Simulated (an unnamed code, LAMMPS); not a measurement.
# Glassy 61SiO2-13MgO-11CaO-15ZnO (mol %) (141 atoms): a short ab initio trajectory, part 2 of 3

How do the atoms of glassy 61SiO2-13MgO-11CaO-15ZnO (mol %) (141 atoms) move, and what local order do they keep?

unnamed code; Kohn-Sham DFT, PBE, PAW (set soft_2), plane waves.

The cell: 33 Si, 7 Mg, 6 Ca, 8 Zn and 87 O. The quench rate of 50 K/ps far exceeds what a furnace or splat quench reaches. The starting topology of bonds comes from the classical model. Only the Γ point is sampled, in a cell whose shortest periodic width is 12 Å.

So far. Step 3 (Single point at the start): Neighbours are counted within 2.12 Å (O-Si), 2.38 Å (O-Zn), 2.48 Å (O-Mg), 2.83 Å (O-Ca).

### 4. Dynamics at 600 K

Without a thermostat the total energy must stay constant, which tests forces and time step. The time step is 1.0 fs.

input.yaml

```yaml
crystal:
  lattice:
    - [12.4643, 0.0, 0.0]
    - [0.0, 12.4643, 0.0]
    - [0.0, 0.0, 12.4643]
  atoms:
    [... the 141 atom lines of step 3 ...]
kpoints:
  mp_grid: { grid: [1, 1, 1] }
hamiltonian:
  xc: pbe
scf:
  occupations: { method: fixed }
output:
  forces: true
  stress: true
md:
  timestep: 1.0
  n_steps: 110
  ensemble: nve
  temperature: 600
  initial_velocities: maxwell_boltzmann
  seed: 9535
```

Run with:

```bash
$ dft run input.yaml --threads 4 --pin off --max-ram 8192MiB --backend cpu --events-out ev --progress --plain --runs-dir out
```

Numbers of over 12 decimals in the logs are rounded to 6 here.

Output:

```text
Warning: md: disabling space-group detection — thermal motion breaks the input geometry's symmetry, so no spatial operation reduces the k-mesh or symmetrises the density; time reversal is kept, so that k and −k are solved as one point where they differ and the mesh holds both, and exact exchange and, on two spinor components, a DFT+U term hold to it where the run has them: [...]
Warning: output.stress: scf.convergence.dr2_threshold = 1e-7 eV (the SCF's general default) is looser than the 1.08e-8 eV advised for a printed stress (1e-10 eV for each atom of the cell: 141, of which 108 are counted). What an SCF threshold leaves in a stress goes as its square root, and in the free energy as the threshold itself, and one threshold admits the most on a small cell: [...]
[...]
Crystal: 141 atoms, lattice volume = 1936.438 Å³
Basis set: ecut = 420 eV, 37705 PW (Γ), exchange–correlation on 180×180×180 points (8 copies of the dense FFT grid, shifted against one another)
Bands: 581, of which v1, the nominal top of the filled ones, is band 440 counted from 1 (439 counted from 0)
Symmetry: 1 space group operations
k-points: 1
[...]
SCF iter   1: F=—  HF=-121405.090531 eV  |F-HF|=—  |Δ(HF+E_count)|=         —  Δρ=2.06e-3  dr2=1.26e-1  ethr=1.77e-3  ⟨swp⟩=5.0  Hψ=1971  notcnv=0  defer=139
[...]
SCF iter  10: F=-121405.091163 eV  HF=-121405.091163 eV  |F-HF|=1.09e-8  |Δ(HF+E_count)|=   1.24e-7  Δρ=1.62e-6  dr2=4.42e-8  ethr=1.14e-11  ⟨swp⟩=4.0  Hψ=1862  notcnv=0
SCF 1 converged in 10 iterations: F = -121405.091163 eV  dr2 = 4.42e-8
[...]
md step     0: t =     0.00 fs  T =   600.0 K  F+E_penalty+E_count = -121405.09116298 eV  E_kin = 10.857840 eV  conserved = -121394.23332307 eV  P_inst = 5.2466 GPa  (10 SCF iters)
[... from here on, the SCF cycles and remarks between the steps are left out ...]
md step     1: t =     1.00 fs  T =   608.6 K  F+E_penalty+E_count = -121405.24893251 eV  E_kin = 11.014117 eV  conserved = -121394.23481538 eV  P_inst = 5.1427 GPa  (9 SCF iters)
md step     2: t =     2.00 fs  T =   622.4 K  F+E_penalty+E_count = -121405.49948266 eV  E_kin = 11.262548 eV  conserved = -121394.23693423 eV  P_inst = 4.9678 GPa  (9 SCF iters)
md step     3: t =     3.00 fs  T =   639.3 K  F+E_penalty+E_count = -121405.80769744 eV  E_kin = 11.568404 eV  conserved = -121394.23929387 eV  P_inst = 4.7298 GPa  (9 SCF iters)
md step     4: t =     4.00 fs  T =   657.2 K  F+E_penalty+E_count = -121406.13383453 eV  E_kin = 11.892246 eV  conserved = -121394.24158864 eV  P_inst = 4.4378 GPa  (9 SCF iters)
md step     5: t =     5.00 fs  T =   673.9 K  F+E_penalty+E_count = -121406.43866002 eV  E_kin = 12.195091 eV  conserved = -121394.24356933 eV  P_inst = 4.1013 GPa  (5 SCF iters)
md step     6: t =     6.00 fs  T =   687.6 K  F+E_penalty+E_count = -121406.68771370 eV  E_kin = 12.442711 eV  conserved = -121394.24500314 eV  P_inst = 3.7298 GPa  (4 SCF iters)
md step     7: t =     7.00 fs  T =   696.8 K  F+E_penalty+E_count = -121406.85510829 eV  E_kin = 12.609412 eV  conserved = -121394.24569612 eV  P_inst = 3.3316 GPa  (4 SCF iters)
md step     8: t =     8.00 fs  T =   700.7 K  F+E_penalty+E_count = -121406.92653278 eV  E_kin = 12.680969 eV  conserved = -121394.24556337 eV  P_inst = 2.9144 GPa  (3 SCF iters)
md step     9: t =     9.00 fs  T =   699.4 K  F+E_penalty+E_count = -121406.90058092 eV  E_kin = 12.655917 eV  conserved = -121394.24466353 eV  P_inst = 2.4844 GPa  (3 SCF iters)
md step    10: t =    10.00 fs  T =   693.2 K  F+E_penalty+E_count = -121406.78776330 eV  E_kin = 12.544567 eV  conserved = -121394.24319650 eV  P_inst = 2.0468 GPa  (9 SCF iters)
md step    11: t =    11.00 fs  T =   683.3 K  F+E_penalty+E_count = -121406.60741409 eV  E_kin = 12.365970 eV  conserved = -121394.24144366 eV  P_inst = 1.6064 GPa  (4 SCF iters)
md step    12: t =    12.00 fs  T =   671.1 K  F+E_penalty+E_count = -121406.38341553 eV  E_kin = 12.143727 eV  conserved = -121394.23968819 eV  P_inst = 1.1677 GPa  (4 SCF iters)
md step    13: t =    13.00 fs  T =   657.7 K  F+E_penalty+E_count = -121406.13979811 eV  E_kin = 11.901633 eV  conserved = -121394.23816560 eV  P_inst = 0.7356 GPa  (4 SCF iters)
md step    14: t =    14.00 fs  T =   644.3 K  F+E_penalty+E_count = -121405.89704250 eV  E_kin = 11.660009 eV  conserved = -121394.23703374 eV  P_inst = 0.3157 GPa  (4 SCF iters)
md step    15: t =    15.00 fs  T =   631.8 K  F+E_penalty+E_count = -121405.66958663 eV  E_kin = 11.433226 eV  conserved = -121394.23636068 eV  P_inst = -0.0858 GPa  (4 SCF iters)
md step    16: t =    16.00 fs  T =   620.5 K  F+E_penalty+E_count = -121405.46484141 eV  E_kin = 11.228731 eV  conserved = -121394.23611068 eV  P_inst = -0.4619 GPa  (4 SCF iters)
md step    17: t =    17.00 fs  T =   610.5 K  F+E_penalty+E_count = -121405.28377365 eV  E_kin = 11.047611 eV  conserved = -121394.23616227 eV  P_inst = -0.8055 GPa  (4 SCF iters)
md step    18: t =    18.00 fs  T =   601.6 K  F+E_penalty+E_count = -121405.12276923 eV  E_kin = 10.886411 eV  conserved = -121394.23635804 eV  P_inst = -1.1102 GPa  (3 SCF iters)
md step    19: t =    19.00 fs  T =   593.5 K  F+E_penalty+E_count = -121404.97613169 eV  E_kin = 10.739581 eV  conserved = -121394.23655086 eV  P_inst = -1.3703 GPa  (4 SCF iters)
md step    20: t =    20.00 fs  T =   585.9 K  F+E_penalty+E_count = -121404.83844926 eV  E_kin = 10.601805 eV  conserved = -121394.23664472 eV  P_inst = -1.5819 GPa  (9 SCF iters)
md step    21: t =    21.00 fs  T =   578.5 K  F+E_penalty+E_count = -121404.70626240 eV  E_kin = 10.469662 eV  conserved = -121394.23660041 eV  P_inst = -1.7428 GPa  (4 SCF iters)
md step    22: t =    22.00 fs  T =   571.5 K  F+E_penalty+E_count = -121404.57888657 eV  E_kin = 10.342474 eV  conserved = -121394.23641300 eV  P_inst = -1.8531 GPa  (4 SCF iters)
md step    23: t =    23.00 fs  T =   564.9 K  F+E_penalty+E_count = -121404.45854738 eV  E_kin = 10.222443 eV  conserved = -121394.23610459 eV  P_inst = -1.9150 GPa  (4 SCF iters)
[...]
md step   103: t =   103.00 fs  T =   588.5 K  F+E_penalty+E_count = -121404.88490857 eV  E_kin = 10.649580 eV  conserved = -121394.23532875 eV  P_inst = 0.3723 GPa  (4 SCF iters)
md step   104: t =   104.00 fs  T =   584.1 K  F+E_penalty+E_count = -121404.80500610 eV  E_kin = 10.570848 eV  conserved = -121394.23415776 eV  P_inst = 0.5067 GPa  (4 SCF iters)
md step   105: t =   105.00 fs  T =   583.4 K  F+E_penalty+E_count = -121404.79203081 eV  E_kin = 10.558305 eV  conserved = -121394.23372580 eV  P_inst = 0.6365 GPa  (4 SCF iters)
md step   106: t =   106.00 fs  T =   586.8 K  F+E_penalty+E_count = -121404.85274981 eV  E_kin = 10.618488 eV  conserved = -121394.23426155 eV  P_inst = 0.7596 GPa  (4 SCF iters)
md step   107: t =   107.00 fs  T =   593.7 K  F+E_penalty+E_count = -121404.97899777 eV  E_kin = 10.743316 eV  conserved = -121394.23568156 eV  P_inst = 0.8755 GPa  (4 SCF iters)
md step   108: t =   108.00 fs  T =   603.0 K  F+E_penalty+E_count = -121405.14894203 eV  E_kin = 10.911330 eV  conserved = -121394.23761251 eV  P_inst = 0.9861 GPa  (3 SCF iters)
md step   109: t =   109.00 fs  T =   613.0 K  F+E_penalty+E_count = -121405.33269564 eV  E_kin = 11.093149 eV  conserved = -121394.23954617 eV  P_inst = 1.0943 GPa  (4 SCF iters)
md step   110: t =   110.00 fs  T =   622.2 K  F+E_penalty+E_count = -121405.50003399 eV  E_kin = 11.258998 eV  conserved = -121394.24103640 eV  P_inst = 1.2030 GPa  (9 SCF iters)
SCF converged after 9 iterations
Free energy (F): -121405.500034 eV
[...]
Internal energy: -121405.500034 eV  (E = F + TS)
E sigma→0 (E₀):  -121405.500034 eV
Fermi energy:    4.136371 eV
[...]
--- Forces (eV/Å), atoms counted from 1 ---
  atom   1  Si    -2.21572494    -1.14274691     0.38144251
  atom   2  Si    -0.79433718    -0.49515551     1.05141664
  atom   3  Si     0.35392257    -0.00411234    -1.87128924
  atom   4  Si     1.34328736     0.52385776    -0.38695285
  atom   5  Si    -0.29005356    -1.34693474    -2.01847033
  atom   6  Si     1.34965693     0.87441545    -1.81076900
  atom   7  Si     0.40563503     3.89585608    -1.56233092
  atom   8  Si    -1.42796138     0.90679203    -0.55347031
  atom   9  Si     1.17655485     5.46614033    -0.22981126
  atom  10  Si     2.65625141    -0.80807984    -1.33380789
  atom  11  Si    -0.76721855     1.31763573     1.00951654
  atom  12  Si    -0.62252809    -0.43462100    -1.75481199
  atom  13  Si     2.62133348     1.03938408    -2.98070903
  atom  14  Si     1.52043614    -1.00219566    -0.35848062
[...]
atom 140  O     -0.31313523     0.44113302    -0.22396809
  atom 141  O      0.41870703    -0.67923182     0.43420499
  max |Σ_I F_I| component: 2.44e-5 eV/Å
--- Stress (GPa, compression-positive) ---
        0.167709       0.736147      -0.438236
        0.736148       0.037235      -0.301991
       -0.438237      -0.301991       1.527521
  P = ⅓ Tr σ = 0.5775 GPa (5.775 kbar)
--- MD trajectory: 110 steps, t = 0.0 → 110.0 fs ---
  final state: T = 622.2 K   F+E_penalty+E_count = -121405.50003399 eV   E_kin = 11.258998 eV
  conserved energy: peak-to-peak 1.237e-2 eV (8.775e-5 eV/atom) over 110.0 fs
```

The job ended after 42 min (4 threads of Arm Neoverse V1, shared host; peak memory 3.1 GiB).

The program notes that the SCF threshold is loose for the stress and it switched symmetry off.

Rows from the run:

```
time (fs)  T (K)  potential (meV/atom)  conserved (meV/atom)
      0.0    600                   0.0                  0.00
      7.0    697                 -12.5                 -0.09
     15.0    632                  -4.1                 -0.02
     22.0    572                   3.6                 -0.02
     29.0    553                   6.1                 -0.01
     37.0    652                  -6.7                 -0.07
     44.0    626                  -3.4                 -0.01
     51.0    635                  -4.5                 -0.05
     59.0    598                   0.2                 -0.02
     66.0    598                   0.2                 -0.05
     73.0    595                   0.6                 -0.03
     81.0    640                  -5.2                 -0.05
     88.0    623                  -3.0                 -0.02
     95.0    631                  -4.1                 -0.05
    103.0    588                   1.5                 -0.01
    110.0    622                  -2.9                 -0.05
```

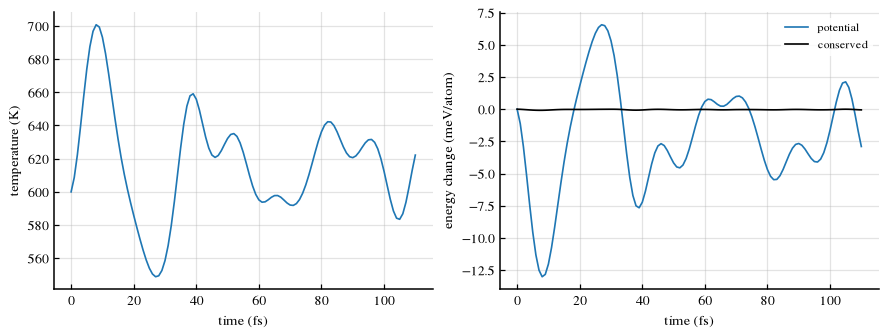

Temperature and energies against time.

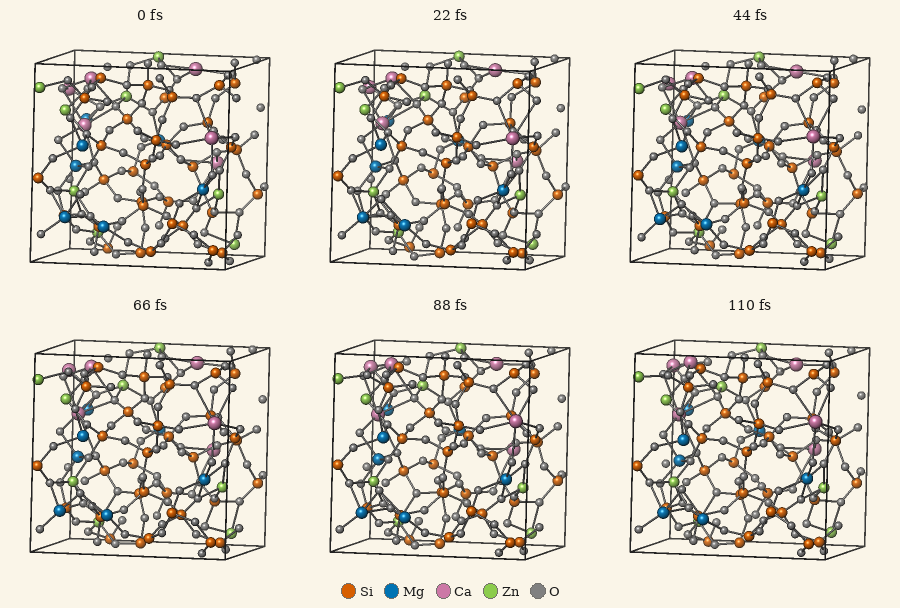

6 frames of the run. Bonds to atoms that aren't drawn are left out.

Mean square displacement from the first frame to the last: Si 0.068 Å², Mg 0.12 Å², Ca 0.31 Å², Zn 0.071 Å², O 0.11 Å².

The mean square displacement by time lag:

| time lag (fs) | Ca (Å²) | Mg (Å²) | O (Å²) | Si (Å²) | Zn (Å²) |
| --- | --- | --- | --- | --- | --- |
| 1.0 | 5.0e-5 | 5.4e-5 | 9.5e-5 | 5.9e-5 | 1.5e-5 |
| 7.0 | 0.00249 | 0.00262 | 0.00443 | 0.00267 | 7.3e-4 |
| 14.0 | 0.00998 | 0.0101 | 0.0151 | 0.00861 | 0.00275 |
| 21.0 | 0.0224 | 0.0214 | 0.0272 | 0.0140 | 0.00574 |
| 28.0 | 0.0394 | 0.0349 | 0.0382 | 0.0172 | 0.00937 |
| 34.0 | 0.0574 | 0.0466 | 0.0472 | 0.0191 | 0.0128 |
| 41.0 | 0.0820 | 0.0590 | 0.0576 | 0.0222 | 0.0169 |
| 48.0 | 0.110 | 0.0691 | 0.0669 | 0.0264 | 0.0210 |
| 55.0 | 0.139 | 0.0767 | 0.0739 | 0.0306 | 0.0250 |

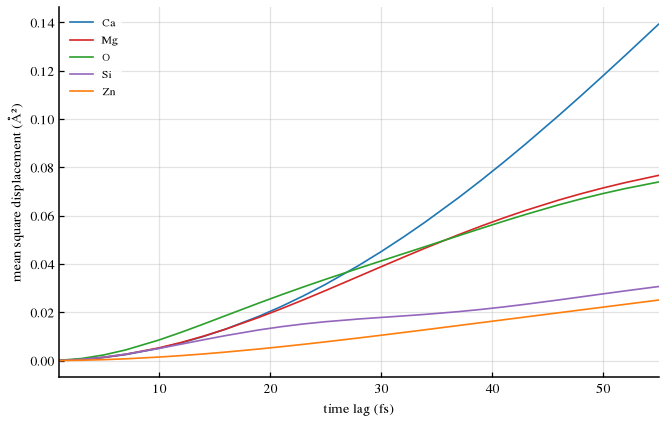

Mean square displacement against time lag.

Over the second half of 110 fs the temperature averages 612 K with swings of 17 K r.m.s. The conserved energy stays within 0.088 meV/atom, peak to peak. From first frame to last Ca has the largest mean square displacement, 0.31 Å² at the end; the farthest move is 0.90 Å. The count of bonds goes from 225 in the first frame to 231 in the last, by one set of cutoffs: 2 pairs passed out of them and 8 came within. The run spans 0.11 ps, too short for its means to be equilibrium values.

### 5. Distances and neighbours late in the run

The g(r) is a mean over the second half; what follows it is taken at the last frame.

Bonds before and after, by the cutoffs listed below:

```
pair  bonds before  bonds after  mean before (Å)  mean after (Å)  spread before (Å)  spread after (Å)
O-Si           132          132            1.616           1.646              0.052             0.056
O-Zn            31           33            2.029           2.046              0.082             0.142
O-Mg            30           32            2.063           2.085              0.148             0.164
O-Ca            32           34            2.483           2.480              0.203             0.219
```

Density 2.79 g/cm³, 13.73 Å³ an atom.

Mean of 15 frames. Pair distribution functions g(r), in bins of 0.2 Å:

```csv
r (Å),total,O-O,O-Si,O-Zn,O-Mg,O-Ca,Si-Si
1.50,0.88,0.00,3.07,0.00,0.00,0.00,0.00
1.70,2.88,0.00,9.93,0.12,0.00,0.00,0.00
1.90,0.56,0.00,0.09,3.90,4.29,0.00,0.00
2.10,0.52,0.00,0.00,3.62,3.57,0.83,0.00
2.30,0.35,0.06,0.00,1.03,1.19,3.50,0.00
2.50,0.78,1.62,0.00,0.24,0.34,2.45,0.00
2.70,1.45,3.46,0.02,0.20,0.10,0.98,0.00
2.90,0.85,1.45,0.09,0.39,0.41,0.43,1.70
3.10,0.92,0.83,0.20,0.40,0.43,0.51,4.72
3.30,0.85,0.81,0.72,0.79,0.34,0.63,0.63
3.50,0.83,0.71,0.93,0.83,0.23,0.41,0.10
3.70,0.97,0.78,1.40,1.14,0.92,0.42,0.00
3.90,1.08,0.79,1.68,1.16,1.59,1.01,0.13
4.10,1.16,0.78,1.79,1.49,1.31,1.09,0.86
4.30,1.13,0.75,1.65,1.16,1.62,0.82,1.36
4.50,1.06,0.86,1.08,1.35,1.68,1.30,1.46
4.70,1.04,1.04,0.73,1.30,1.60,1.65,1.27
4.90,1.08,1.44,0.78,0.88,0.82,1.04,1.09
5.10,1.01,1.31,0.70,0.79,0.69,1.27,1.19
5.30,0.97,1.26,0.75,0.56,0.58,0.85,1.47
5.50,0.94,1.01,0.87,0.71,0.64,1.06,1.03
5.70,0.94,0.86,1.04,0.87,0.90,0.80,1.14
5.90,1.00,0.94,1.09,0.94,0.88,0.77,1.07
6.10,0.99,0.92,1.04,1.03,0.96,0.95,0.76
```

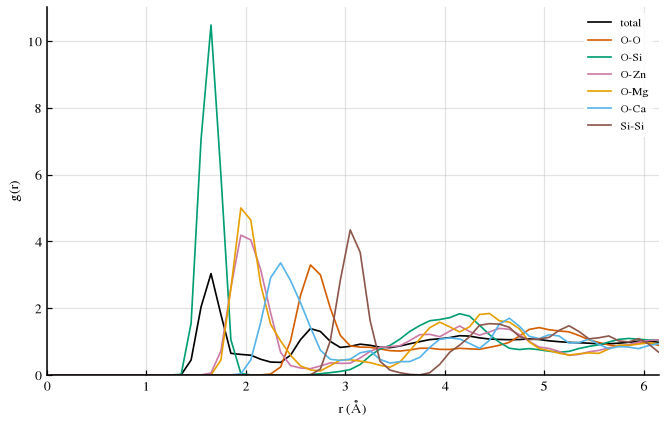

Pair distribution functions, lightly smoothed.

Bonds by pair of elements; cutoffs follow the first minimum of g(r), held within bounds set by covalent radii, and pairs that aren't listed don't count as bonded:

```csv
pair A-B,cutoff (Å),bonds,mean length (Å),spread (Å),shortest (Å),B about A,A about B
O-Si,2.16,132,1.65,0.056,1.54,1.52,4
O-Zn,2.5,33,2.05,0.142,1.82,0.379,4.12
O-Mg,2.73,32,2.08,0.164,1.87,0.368,4.57
O-Ca,2.98,34,2.48,0.219,2.17,0.391,5.67
```

How many atoms have how many bonded neighbours:

| element | mean | 2 | 3 | 4 | 5 | 6 | 7 |
| --- | --- | --- | --- | --- | --- | --- | --- |
| Ca | 5.67 | 0 | 0 | 1 | 2 | 1 | 2 |
| Mg | 4.57 | 0 | 0 | 4 | 2 | 1 | 0 |
| O | 2.65 | 40 | 37 | 10 | 0 | 0 | 0 |
| Si | 4 | 0 | 0 | 33 | 0 | 0 | 0 |
| Zn | 4.12 | 0 | 0 | 7 | 1 | 0 | 0 |

Bond angles, per cent of each kind in bins of 5°:

```csv
angle (°),O-Si-O,O-Ca-O,O-Mg-O,O-Zn-O,Si-O-Si
55–60,0.0,3.6,0.0,0.0,0.0
60–65,0.0,2.4,3.4,0.0,0.0
65–70,0.0,9.6,3.4,0.0,0.0
70–75,0.0,7.2,0.0,3.9,0.0
75–80,0.0,8.4,6.8,5.8,0.0
80–85,0.0,4.8,5.1,7.7,0.0
85–90,0.0,2.4,11.9,3.9,0.0
90–95,2.5,6.0,13.6,3.9,0.0
95–100,7.1,4.8,5.1,9.6,0.0
100–105,17.2,2.4,8.5,15.4,0.0
105–110,25.8,9.6,6.8,9.6,0.0
110–115,22.2,2.4,5.1,7.7,0.0
115–120,18.7,6.0,8.5,5.8,4.3
120–125,4.0,6.0,0.0,0.0,14.9
125–130,2.0,3.6,5.1,9.6,6.4
130–135,0.5,3.6,0.0,0.0,14.9
135–140,0.0,3.6,5.1,5.8,19.1
140–145,0.0,2.4,0.0,5.8,10.6
145–150,0.0,2.4,0.0,1.9,10.6
150–155,0.0,1.2,1.7,3.9,6.4
155–160,0.0,2.4,0.0,0.0,4.3
160–165,0.0,0.0,3.4,0.0,8.5
165–170,0.0,2.4,3.4,0.0,0.0
170–175,0.0,0.0,1.7,0.0,0.0
175–180,0.0,2.4,1.7,0.0,0.0
```

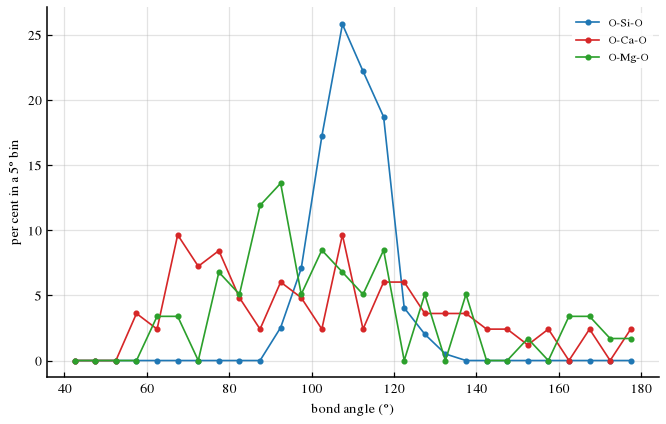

Distributions of the most common bond angles.

Bond angles (no mean is given where the spread exceeds 20°):

```
  angle  count  mean (°)  spread (°)
 O-Si-O    198       109         7.3
 O-Ca-O     83         -           -
 O-Mg-O     59         -           -
 O-Zn-O     52         -           -
Si-O-Si     47       139        12.2
```

Oxygen atoms by the number of network formers (Si, P, Ge, B, Al, As, Ga) bound to them:

| network formers bound to O | O atoms | per cent |
| --- | --- | --- |
| 0 | 2 | 2.3 |
| 1 | 38 | 43.7 |
| 2 | 47 | 54 |

Network units: each former by its oxygen neighbours and how many of them bridge to another former:

```
former  O neighbours  bridging O  atoms
    Si             4           1      3
    Si             4           2      8
    Si             4           3     13
    Si             4           4      9
```

Bond length by coordination (bonds to H left out):

```csv
element,coordination,atoms,mean bond length (Å)
Ca,4,1,2.44
Ca,5,2,2.39
Ca,6,1,2.52
Ca,7,2,2.54
Mg,4,4,2.03
Mg,5,2,2.11
Mg,6,1,2.19
O,2,40,1.66
O,3,37,1.96
O,4,10,2.15
Zn,4,7,2.03
Zn,5,1,2.12
```

Rings of the network by King's shortest-path rule, up to 12 atoms, one path for each pair of neighbours; H, halogens, alkali and alkaline-earth atoms are left out, and the last column divides by all other atoms, bonded or not:

| ring size (atoms) | rings | per network atom |
| --- | --- | --- |
| 4 | 3 | 0.023 |
| 6 | 3 | 0.023 |
| 8 | 11 | 0.086 |
| 10 | 9 | 0.07 |
| 12 | 26 | 0.203 |

For some of the pairs, g(r) has its first main peak near 2.7 Å (O-O), 1.6 Å (O-Si), 2.0 Å (O-Zn), 2.0 Å (O-Mg), 2.3 Å (O-Ca) and 3.1 Å (Si-Si). By these cutoffs 33 % of Ca atoms have 5 and as many 7, 57 % of Mg atoms have 4, 46 % of O atoms have 2 and all Si atoms have 4 bonded neighbours. The O-Si-O angle averages 109° with a spread of 7°. Counting bonds to Si alone, not to Zn, 54 % of the oxygens join two of these atoms and 44 % one; 2 % join none. The commonest Si unit has 4 oxygens, 3 of them shared with other formers (13 of 33 atoms). Rings of 12 atoms are the most common (50 % of those counted); sizes run from 4 to 12, where the search stops.

(Continued in part 3 of 3.)

[Logs are printed without paths, hosts, clocks, repeated set-up lines and the standing remarks that a program may print on its own settings, such as how far it seeks lower states.]

[Hosts, paths, dates, database ids (printed as entryN), source tags and the programs' standing remarks are cut or masked in the printed files.]
